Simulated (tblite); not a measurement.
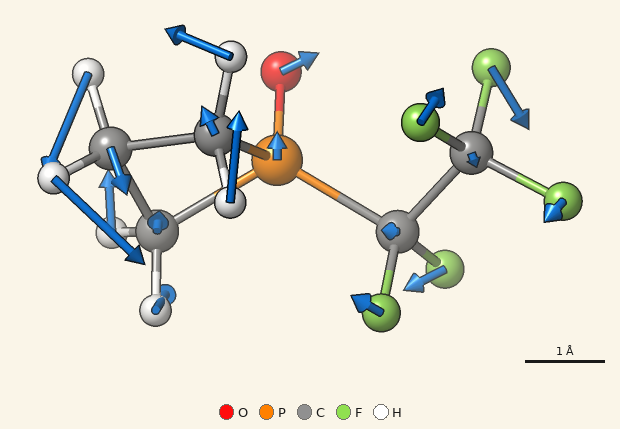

This is a relaxation of C5H6F5OP. The starting structure is drawn; blue arrows show the displacements, at their true length. The two geometries are superimposed by the best rigid fit.

The picture is a ball-and-stick view, seen from a free direction.

Theory: tblite, GFN2-xTB geometry optimisation, gas phase. 

Q: Which element moves most?

A: Hydrogen: up to 1.69 Å, against 0.97 Å for fluorine.

Q: What happened in the run?

A: The atom that moves furthest after the best rigid fit is an H atom (1.69 Å). Largest moves by element: H 1.69 Å, F 0.97 Å, C 0.71 Å, O 0.56 Å, P 0.38 Å. Near-neighbour distances that change, for instance: C–P 1.820 → 1.894 Å, C–F 1.389 → 1.322 Å, C–P 1.784 → 1.843 Å, C–C 1.502 → 1.546 Å. Among the angles between lasting bonds that change: C–P–C 118.0° → 104.0°, P–C–H 108.8° → 119.8°, O–P–C 115.2° → 125.4°. Among other motions, torsion angles change about C–P by about 55°, C–C by about 55°, C–C by about 55°. After 150 geometry steps the energy has fallen by 1.230 eV.
